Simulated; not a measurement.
## Geometry relaxation of K

The run: geometry relaxation of K (1 atom in the cell). Method and program: DFT, PBE, PAW with the program's default frozen-core files, scalar-relativistic, no spin polarisation.

The structure was built on a prototype by a generator; it need not be a known phase. It belongs to a series of runs on one base structure; here: cell relaxed at zero pressure. Figures and captions count atoms from 1; the log counts them from 0 in places.

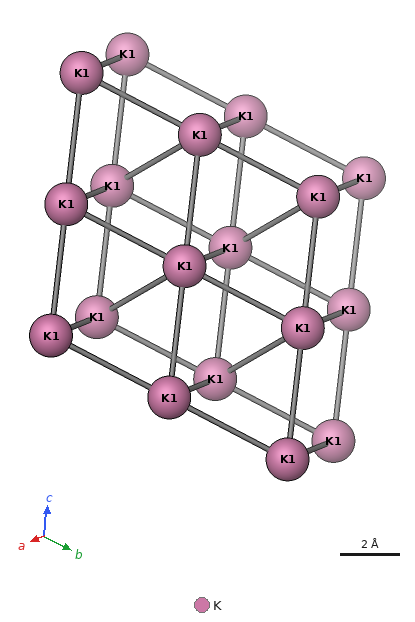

**Figure 1.** The input geometry (ball-and-stick view of the cell of the calculation, repeated 1 × 2 × 2, seen slightly off an axis; atoms are numbered from 1 in the order of the input). An atom can appear more than once, as a periodic image. Near neighbours in the periodic cell (some may lie outside the picture): K has 8 K at 4.58 Å.

The input
```yaml
crystal:
  lattice:
    - [-2.6417089868, 2.6417089868, 2.6417089868]
    - [2.6417089868, -2.6417089868, 2.6417089868]
    - [2.6417089868, 2.6417089868, -2.6417089868]
  atoms:
    - { symbol: K, position: [0.0, 0.0, 0.0] }
kpoints:
  mp_grid: { grid: [10, 10, 10] }
scf:
  occupations: { method: fermi_dirac, width: 0.1 }
hamiltonian:
  xc: pbe
  pseudopotentials: { kind: paw }
output:
  forces: true
  stress: true
relax:
  f_tol: 0.005
  max_steps: 40
  cell: {}
```

Launched with:
```bash
dft run input.yaml --threads 1 --pin off --max-ram 2048MiB --backend cpu --events-out ev --progress --plain --runs-dir out
```

Output
```
Engine: dft, aarch64-unknown-linux-gnu
Pseudopotentials: kind: paw
Pseudopotential: K, paw, valence charge 9, recommended cutoff 420 eV (normal), K.paw
Functional definition: PBE
  parameter kappa = 0.804
  parameter beta = 0.06672455060314922
  exchange = pbe_x(kappa = kappa, mu = beta*pi^2/3)
  correlation = pbe_c(beta = beta)
Crystal: 1 atoms, lattice volume = 73.742 Å³
Basis set: ecut = 420 eV, 1433 PW (Γ), exchange–correlation on 64×64×64 points (8 copies of the dense FFT grid, shifted against one another)
Bands: 9, of which v1, the nominal top of the filled ones, is band 5 counted from 1 (4 counted from 0)
Symmetry: 48 space group operations
Space group: Im-3m (ITA 229), of the structure as read, at distance tolerance 4.2e-5 Å
k-points: 47 of 1000
Non-local potential: K, projectors of the file, l = 0: 3, l = 1: 2, l = 2: 2
PAW form: soft (Blöchl's): semilocal exchange-correlation on the pseudo side does not see the compensation charge
PAW one-centre angular grid: K, 110 points (default); XC on 64 Gauss nodes
Initial density: superposition of atomic densities (neutral atoms: chi_scale 0, normalization atom), corrected by the library's trained network
Initial wavefunctions: pseudopotential atomic-orbital guess
Functional: x = pbe(κ = 0.804, μ = 0.2195149727645171), c = pbe(β = 0.06672455060314922)
SCF iter   1: F=—  HF=-1537.795964 eV  |F-HF|=—  |Δ(HF+E_count)|=         —  Δρ=3.11e-4  dr2=3.68e-5  ethr=1.77e-3  ⟨swp⟩=5.2  Hψ=3086  notcnv=0
preconditioner: auto → Kerker (q_TF=auto, 1.922 Å⁻¹)  [metal: Δε(μ)=0.095 eV  Ē_g=4.021 eV  σ=0.100 eV  W_gap=0.22  n_scr=12 (ndim 8)  ℏωp=4.3 eV  f_vac=0.000  D(μ)=0.86/eV (n_scr^D=0)]
SCF iter   2: F=—  HF=-1537.795791 eV  |F-HF|=—  |Δ(HF+E_count)|=   1.74e-4  Δρ=2.44e-4  dr2=4.38e-5  ethr=4.09e-7  ⟨swp⟩=2.3  Hψ=1048  notcnv=0
SCF iter   3: F=—  HF=-1537.795858 eV  |F-HF|=—  |Δ(HF+E_count)|=   6.69e-5  Δρ=9.53e-5  dr2=8.36e-6  ethr=4.09e-7  ⟨swp⟩=2.3  Hψ=621  notcnv=0
SCF iter   4: F=—  HF=-1537.795878 eV  |F-HF|=—  |Δ(HF+E_count)|=   2.01e-5  Δρ=3.75e-5  dr2=8.27e-7  ethr=9.29e-8  ⟨swp⟩=2.0  Hψ=616  notcnv=0
iter 5 did not close the SCF: its close was put off for the readings that it lacked (scf_convergence_deferred on its scf_iter line)
SCF iter   5: F=-1537.795878 eV  HF=-1537.795878 eV  |F-HF|=5.59e-9  |Δ(HF+E_count)|=   1.31e-7  Δρ=1.09e-5  dr2=8.23e-8  ethr=9.18e-9  ⟨swp⟩=1.6  Hψ=449  notcnv=0
SCF iter   6: F=-1537.795878 eV  HF=-1537.795878 eV  |F-HF|=9.89e-10  |Δ(HF+E_count)|=   1.01e-8  Δρ=8.32e-7  dr2=7.11e-10  ethr=9.14e-10  ⟨swp⟩=1.8  Hψ=1362  notcnv=0
SCF 1 converged in 6 iterations: F = -1537.795878 eV  dr2 = 7.11e-10
  greatest PAW one-centre occupation: 0.988 electrons in one spin orbital (limit 2), on the K atom at site 0 (counted from 0), in its partial waves of l = 0
relax step   1: F+E_penalty+E_count = -1537.79587804 eV  Δ(F+E_penalty+E_count) = +0.000e0 eV  max|allowed force component| = 0.000e0 eV/Å  Δτ_max = 0.0000 Å  P = +0.013 GPa  Ω = 73.742 Å³  (6 SCF iters, dr2 threshold 1.00e-7 eV, accepted)
Initial density: handed on by an earlier stage of this run
Initial wavefunctions: pseudopotential atomic-orbital guess (no wavefunctions were taken with the density)
iter 1 solved again at ethr=2.33e-7 eV; its pass at ethr=3.10e-3 eV (dr2=2.09e-5 eV) is discarded
SCF iter   1: F=—  HF=-1537.795877 eV  |F-HF|=—  |Δ(HF+E_count)|=         —  Δρ=8.90e-7  dr2=7.16e-10  ethr=2.33e-7  ⟨swp⟩=3.3  Hψ=4370  notcnv=0
eigensolver tolerance schedule: the retry pair's looser diagonalisation over-reported the residual by 29242.04 of it (diagonalisation noise at an unbounded share of the residual, at the tolerance the schedule requests for it); recorded, not acted on — ethr = c·dr2/N_el stays at c = 1.0e-1
preconditioner: auto → Kerker (q_TF=auto, 1.922 Å⁻¹)  [metal: Δε(μ)=0.095 eV  Ē_g=4.023 eV  σ=0.100 eV  W_gap=0.22  n_scr=12 (ndim 8)  ℏωp=4.3 eV  f_vac=0.000  D(μ)=0.86/eV (n_scr^D=0)]
SCF iter   2: F=—  HF=-1537.795878 eV  |F-HF|=—  |Δ(HF+E_count)|=   1.26e-6  Δρ=5.95e-7  dr2=3.85e-10  ethr=7.96e-12  ⟨swp⟩=2.6  Hψ=736  notcnv=0
SCF iter   3: F=—  HF=-1537.795878 eV  |F-HF|=—  |Δ(HF+E_count)|=  5.33e-10  Δρ=3.72e-7  dr2=8.03e-11  ethr=4.27e-12  ⟨swp⟩=2.6  Hψ=654  notcnv=0
SCF iter   4: F=—  HF=-1537.795878 eV  |F-HF|=—  |Δ(HF+E_count)|=  7.73e-12  Δρ=2.08e-7  dr2=2.36e-11  ethr=1.00e-12  ⟨swp⟩=1.5  Hψ=448  notcnv=0
SCF iter   5: F=-1537.795878 eV  HF=-1537.795878 eV  |F-HF|=1.14e-12  |Δ(HF+E_count)|=  6.14e-12  Δρ=5.78e-8  dr2=1.27e-12  ethr=1.00e-12  ⟨swp⟩=4.4  Hψ=1289  notcnv=0
SCF 2 converged in 5 iterations: F = -1537.795878 eV  dr2 = 1.27e-12
relax step   2: F+E_penalty+E_count = -1537.79587804 eV  Δ(F+E_penalty+E_count) = -8.777e-11 eV  max|allowed force component| = 0.000e0 eV/Å  Δτ_max = 0.0000 Å  P = +0.013 GPa  Ω = 73.742 Å³  stress off target by 1.31e-2 GPa  SCF on the basis re-selected at this cell (its energy is not comparable with the rows above)  (5 SCF iters)
```

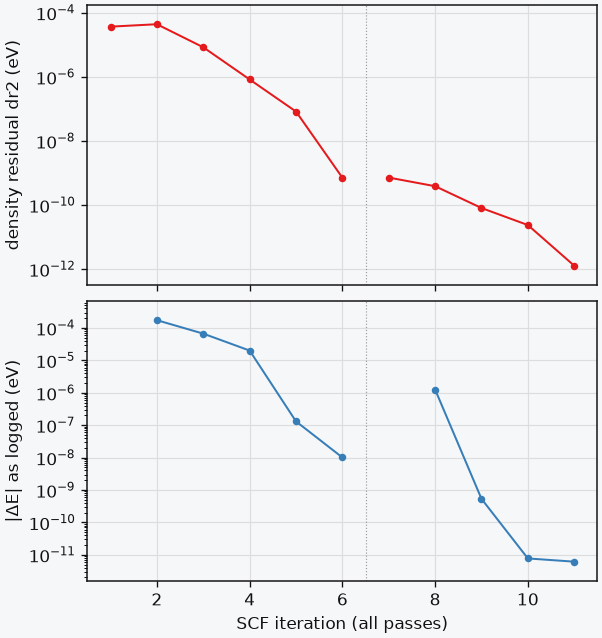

**Figure 2.** Convergence of the self-consistent field: density residual dr2 and size of the energy change against the SCF iteration. The dotted lines part the SCF passes of the relaxation: geometry steps, rejected trials and re-solves on a re-selected basis. The passes take 6 and 5 iterations.

```
basis re-selected at this cell: Δ(F+E_penalty+E_count) = -8.777e-11 eV, ΔP = -0.000 GPa vs the last step (what re-selecting the basis moved, of the pressure what is left beyond the Pulay correction that the steps carried, after the strain that the cell walked since its last selection, with what the two solves' SCF thresholds leave and, on support functions, any second-order correction that the steps lacked; it is no measure of the basis error at this ecutwfc). This SCF's stress stands 1.31e-2 GPa from its target on what of the cell is left free (relax.cell.stress_tol is 5.00e-2 GPa) and its largest allowed force component is 0.00e0 eV/Å (relax.f_tol is 5.00e-3 eV/Å): within both
SCF converged after 5 iterations
Free energy (F): -1537.795878 eV
Harris-Foulkes:  -1537.795878 eV  (|F-HF|=1.14e-12)
Internal energy: -1537.768441 eV  (E = F + TS)
E sigma→0 (E₀):  -1537.782160 eV
Entropy (-TS):   -0.027437 eV (-27.437 meV/atom)
Fermi energy:    1.748364 eV
--- Per-component energies (eV) ---
  E_band       = -142.953159
  E_kinetic    = 252.230045
  E_local      = -755.059298  (includes V_loc(G=0)·N_el)
  E_nonlocal   = 12.928572
  E_hartree    = 269.448391
  E_xc         = -133.770172
  E_vxc        = -163.055603  (∫ρ·V_xc dr)
  E_paw        = -781.846033  (= ΣΔE_a)
  E_vpaw       = -28.893658  (= ΣTr[D̂ρ^β])
  E_aug_tail   = -0.000003  (compensation charges beyond the density's cutoff)
  E_ewald      = -401.699942
  E_smearing   = -0.027437  (= −TS)
  E_closure    = 0.000000  (closes the sum)
  Σ components = -1537.795878   (vs F -1537.795878, Δ=0.00e0)
--- Forces (eV/Å), atoms counted from 1 ---
  atom   1  K     -0.00000000    -0.00000000    -0.00000000
  max |Σ_I F_I| component: 3.49e-32 eV/Å
--- Stress (GPa, compression-positive) ---
        0.013051       0.000000      -0.000000
        0.000000       0.013051      -0.000000
        0.000000       0.000000       0.013051
  P = ⅓ Tr σ = 0.0131 GPa (0.131 kbar)
--- Relaxed structure (1 steps of the walk, 1 accepted, 1 SCFs on fresh bases) ---
  F+E_penalty+E_count = -1537.79587804 eV   max|allowed force component| = 0.000e0 eV/Å   (the final SCF, on the basis selected at the relaxed cell)
  cell:  # Å, volume = 73.7420 Å³
    - [-2.6417089868, 2.6417089868, 2.6417089868]
    - [2.6417089868, -2.6417089868, 2.6417089868]
    - [2.6417089868, 2.6417089868, -2.6417089868]
  atoms:
    - { symbol: K, position: [0.0, 0.0, 0.0] }
```

Trajectory as extended XYZ (Å, eV, eV/Å), 2 frames, from step=1 to step=2
```
1
Lattice="-2.6417 2.6417 2.6417 2.6417 -2.6417 2.6417 2.6417 2.6417 -2.6417" Properties=species:S:1:pos:R:3:forces:R:3 step=1 energy=-1537.79588 pressure_GPa=0.01
K     0.0000    0.0000    0.0000    0.0000   0.0000   0.0000
1
Lattice="-2.6417 2.6417 2.6417 2.6417 -2.6417 2.6417 2.6417 2.6417 -2.6417" Properties=species:S:1:pos:R:3:forces:R:3 step=2 energy=-1537.79588 pressure_GPa=0.01
K     0.0000    0.0000    0.0000    0.0000   0.0000   0.0000
```

Summary

```json
{"quantity": "outcome", "value": "converged"}
{"quantity": "space group (tolerance 0.01 Å)", "value": "Im-3m (229)"}
{"quantity": "electrons treated", "value": "9"}
{"quantity": "free energy", "value": "−1537.7959 eV"}
{"quantity": "Fermi energy", "value": "1.748 eV"}
{"quantity": "pressure", "value": "0.01 GPa"}
{"quantity": "final volume", "value": "73.74 Å³"}
{"quantity": "largest force (length of the vector) at the end", "value": "under 0.001 eV/Å"}
{"quantity": "final cell", "value": "a = 4.576 Å, b = 4.576 Å, c = 4.576 Å, α = 109.47°, β = 109.47°, γ = 109.47°"}
{"quantity": "hardware", "value": "1 thread of Arm Neoverse V2, 112 GiB of memory available, shared host"}
{"quantity": "wall time", "value": "2.9 s"}
{"quantity": "peak memory", "value": "0.31 GiB"}
```
